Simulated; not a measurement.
**Single-point calculation of Al**

Al (Fm-3m, 1 atom in the cell), computed with DFT, LDA, PAW with the program's default frozen-core files, scalar-relativistic, no spin polarisation.

Its volume is 0.78 times that of the source entry. It belongs to a series of runs on one base structure; here: volume scaled by 0.78, PAW files.

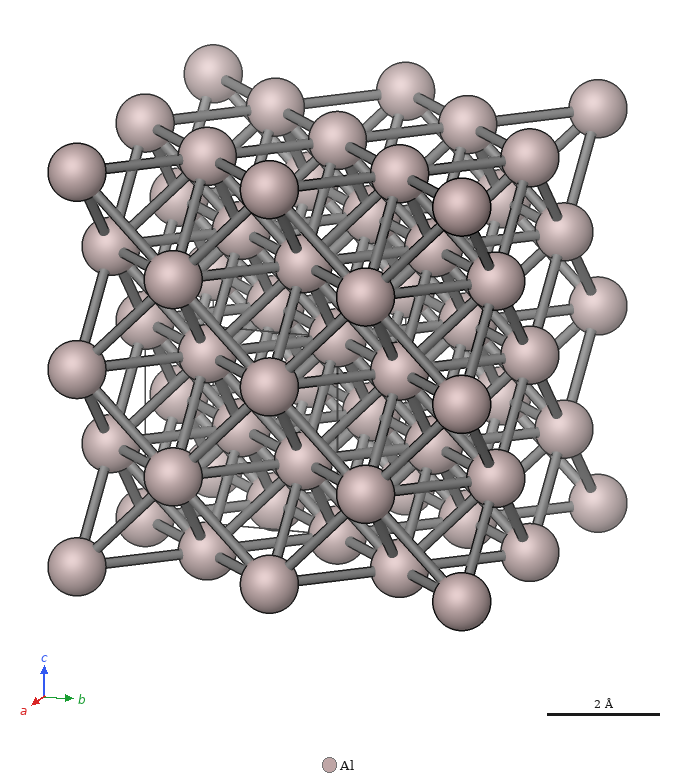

Figure 1. The structure (ball-and-stick view of the cell 4 times as large as that of the calculation, set on its symmetry axes, repeated 2 × 2 × 2, seen slightly off an axis). An atom can appear more than once, as a periodic image. Near neighbours in the periodic cell (some may lie outside the picture): Al has 12 Al at 2.59 Å.

Input:
```yaml
crystal:
  lattice:
    - [0.0, 1.8332909816, 1.8332909816]
    - [1.8332909816, 0.0, 1.8332909816]
    - [1.8332909816, 1.8332909816, 0.0]
  atoms:
    - { symbol: Al, position: [0.0, 0.0, 0.0] }
kpoints:
  mp_grid: { grid: [16, 16, 16] }
scf:
  occupations: { method: fermi_dirac, width: 0.08 }
hamiltonian:
  xc: lda
  pseudopotentials: { kind: paw }
output:
  forces: true
  stress: true
  eigenvalues: true
  populations: true
  write_density: true
  write_potential: true
  elf: true
  volumetric_format: npy
```

Hardware: 1 thread of Arm Neoverse V1, 112 GiB of memory available, shared host.

Run as:
```bash
dft run input.yaml --threads 1 --pin off --max-ram 2048MiB --backend cpu --events-out ev --progress --plain --runs-dir out
```

Log:
```
Engine: dft, aarch64-unknown-linux-gnu
Pseudopotentials: kind: paw
Pseudopotential: Al, paw, valence charge 3, recommended cutoff 420 eV (normal), Al.paw
Functional definition: SPW92
  exchange = slater_x
  correlation = pw_c
Crystal: 1 atoms, lattice volume = 12.323 Å³
Basis set: ecut = 420 eV, 259 PW (Γ)
Bands: 6, of which v1, the nominal top of the filled ones, is band 2 counted from 1 (1 counted from 0)
Symmetry: 48 space group operations
Space group: Fm-3m (ITA 225), of the structure as read, at distance tolerance 2.3e-5 Å
k-points: 145 of 4096
Non-local potential: Al, projectors of the file, l = 0: 2, l = 1: 2, l = 2: 1
PAW form: soft (Blöchl's): semilocal exchange-correlation on the pseudo side does not see the compensation charge
PAW frozen core: Al, regenerated for the run's functional, and the local potential with it (the file was generated under x = pbe(κ = 0.804, μ = 0.2195149727645171), c = pbe(β = 0.06672455060314922))
PAW one-centre angular grid: Al, 110 points (default); XC on 64 Gauss nodes
Initial density: superposition of atomic densities (neutral atoms: chi_scale 0, normalization atom), corrected by the library's trained network
Initial wavefunctions: pseudopotential atomic-orbital guess
Functional: x = slater, c = lda
SCF iter   1: F=—  HF=-512.569778 eV  |F-HF|=—  |Δ(HF+E_count)|=         —  Δρ=5.07e-3  dr2=2.84e-3  ethr=1.77e-3  ⟨swp⟩=5.2  Hψ=7925  notcnv=0
preconditioner: auto → none  [insulator: Δε(μ)=0.204 eV  Ē_g=15.912 eV  σ=0.080 eV  W_gap=0.55  n_scr=0 (ndim 8)  ℏωp=18.3 eV  f_vac=0.000  D(μ)=0.29/eV (n_scr^D=0)  ε∞_Penn≈2.3]
SCF iter   2: F=—  HF=-512.568726 eV  |F-HF|=—  |Δ(HF+E_count)|=   1.05e-3  Δρ=2.34e-3  dr2=5.99e-4  ethr=9.47e-5  ⟨swp⟩=1.0  Hψ=2036  notcnv=0
SCF iter   3: F=—  HF=-512.568451 eV  |F-HF|=—  |Δ(HF+E_count)|=   2.74e-4  Δρ=6.10e-5  dr2=2.64e-7  ethr=2.00e-5  ⟨swp⟩=1.4  Hψ=877  notcnv=0
SCF iter   4: F=—  HF=-512.568452 eV  |F-HF|=—  |Δ(HF+E_count)|=   2.85e-7  Δρ=4.76e-6  dr2=1.70e-9  ethr=8.79e-9  ⟨swp⟩=1.7  Hψ=983  notcnv=0
iter 5 did not close the SCF: its close was put off for the readings that it lacked (scf_convergence_deferred on its scf_iter line)
SCF iter   5: F=-512.568452 eV  HF=-512.568452 eV  |F-HF|=7.96e-13  |Δ(HF+E_count)|=   1.07e-9  Δρ=3.12e-7  dr2=3.67e-12  ethr=5.65e-11  ⟨swp⟩=2.1  Hψ=1048  notcnv=0
SCF iter   6: F=-512.568452 eV  HF=-512.568452 eV  |F-HF|=2.27e-13  |Δ(HF+E_count)|=  1.36e-12  Δρ=1.17e-8  dr2=5.12e-15  ethr=1.00e-12  ⟨swp⟩=4.5  Hψ=3877  notcnv=0
SCF 1 converged in 6 iterations: F = -512.568452 eV  dr2 = 5.12e-15
  greatest PAW one-centre occupation: 0.477 electrons in one spin orbital (limit 2), on the Al atom at site 0 (counted from 0), in its partial waves of l = 0
SCF converged after 6 iterations
Free energy (F): -512.568452 eV
Harris-Foulkes:  -512.568452 eV  (|F-HF|=2.27e-13)
Internal energy: -512.562265 eV  (E = F + TS)
E sigma→0 (E₀):  -512.565358 eV
Entropy (-TS):   -0.006187 eV (-6.187 meV/atom)
Fermi energy:    11.130127 eV
--- Per-component energies (eV) ---
  E_band       = 17.505290
  E_kinetic    = 27.936725
  E_local      = 13.721919  (includes V_loc(G=0)·N_el)
  E_nonlocal   = 11.974252
  E_hartree    = 0.202691
  E_xc         = -41.462916
  E_vxc        = -31.936279  (∫ρ·V_xc dr)
  E_paw        = -443.963752  (= ΣΔE_a)
  E_vpaw       = -4.596703  (= ΣTr[D̂ρ^β])
  E_aug_tail   = -0.000005  (compensation charges beyond the density's cutoff)
  E_ewald      = -81.026894
  E_core_change = 0.055717  (= ΣΔE_core)
  E_smearing   = -0.006187  (= −TS)
  E_closure    = -0.000000  (closes the sum)
  Σ components = -512.568452   (vs F -512.568452, Δ=0.00e0)
--- Forces (eV/Å), atoms counted from 1 ---
  atom   1  Al     0.00000000    -0.00000000     0.00000000
  max |Σ_I F_I| component: 1.15e-31 eV/Å
--- Stress (GPa, compression-positive) ---
       36.566407       0.000000       0.000000
        0.000000      36.566407      -0.000000
       -0.000000       0.000000      36.566407
  P = ⅓ Tr σ = 36.5664 GPa (365.664 kbar)
--- Band table (eV; the first three rows and the last of 145) ---
  k-point 0: bands = ["-2.1340", "25.2413", "25.2413", "25.2413", "29.2642", "29.2642"]
  k-point 1: bands = ["-2.0056", "23.5658", "25.0659", "25.0659", "29.3816", "29.6354"]
  k-point 2: bands = ["-1.6215", "20.7639", "24.6850", "24.6850", "29.0704", "30.5978"]
  k-point 144: bands = ["9.9225", "9.9225", "10.7360", "13.9588", "29.6091", "29.6091"]
--- Löwdin populations: 1 site ---
  site symbol       q [e]
     0     Al      2.9499
  spilling = 0.016696 (of n_electrons = 3.000000)
```

File rho_z.tsv:
```
# z_ang	rho[e/angstrom^3]
# format = dft-planar-average/11
# lattice	0.000000000	1.833290982	1.833290982
# lattice	1.833290982	0.000000000	1.833290982
# lattice	1.833290982	1.833290982	0.000000000
# sites	1
# site	13	0.000000000	0.000000000	0.000000000
0.000000	2.303393e-1
0.144037	2.309777e-1
0.288074	2.329614e-1
0.432111	2.365266e-1
0.576148	2.416355e-1
0.720185	2.472503e-1
0.864222	2.516018e-1
1.008259	2.536793e-1
1.152296	2.541245e-1
1.296332	2.541178e-1
1.440369	2.541245e-1
1.584406	2.536793e-1
1.728443	2.516018e-1
1.872480	2.472503e-1
2.016517	2.416355e-1
2.160554	2.365266e-1
2.304591	2.329614e-1
2.448628	2.309777e-1
```

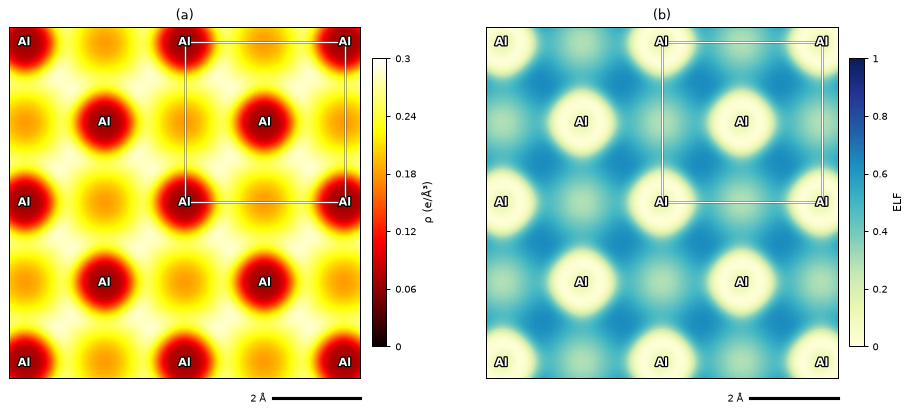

Figure 2. (a) valence charge density (pseudo); (b) ELF on the (010) plane of the conventional cell. Al–Al (2.59 Å): the density is about 0.28 e/Å³ at the midpoint; the ELF peaks at about 0.65 between the atoms. Away from the nuclei the density in this plane falls to 0.18 e/Å³ at its lowest. Core electrons are frozen (PAW), so the fields are smoothed inside the atomic spheres.

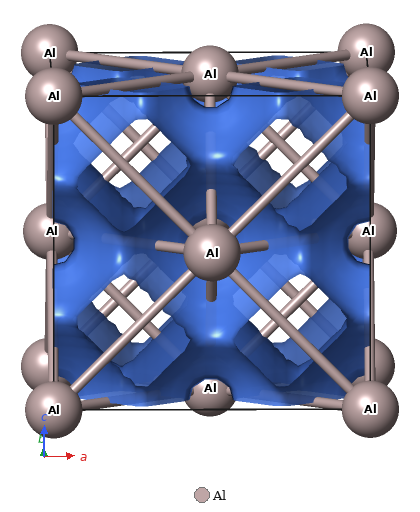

Figure 3. Isosurface of the electron localisation function at 0.5 (blue), seen at an oblique angle. Only the valence region is drawn (cores and ρ < 0.01 e/Å³ removed). Sticks mark near contacts. The outline is the cell set on symmetry axes. Along the contacts the grid gives the following. Al–Al (2.59 Å): the ELF peaks at about 0.65 between the atoms.

Results in brief:

| quantity | value |
| --- | --- |
| outcome | converged |
| space group (tolerance 0.01 Å) | Fm-3m (225) |
| electrons treated | 3 |
| free energy | −512.5685 eV |
| Fermi energy | 11.130 eV |
| pressure | 36.57 GPa |
| largest force (length of the vector) | under 0.001 eV/Å |
| wall time | 1.6 s |
| peak memory | 0.22 GiB |

The cell is under a pressure of 37 GPa at this level, so it is not at its equilibrium volume.
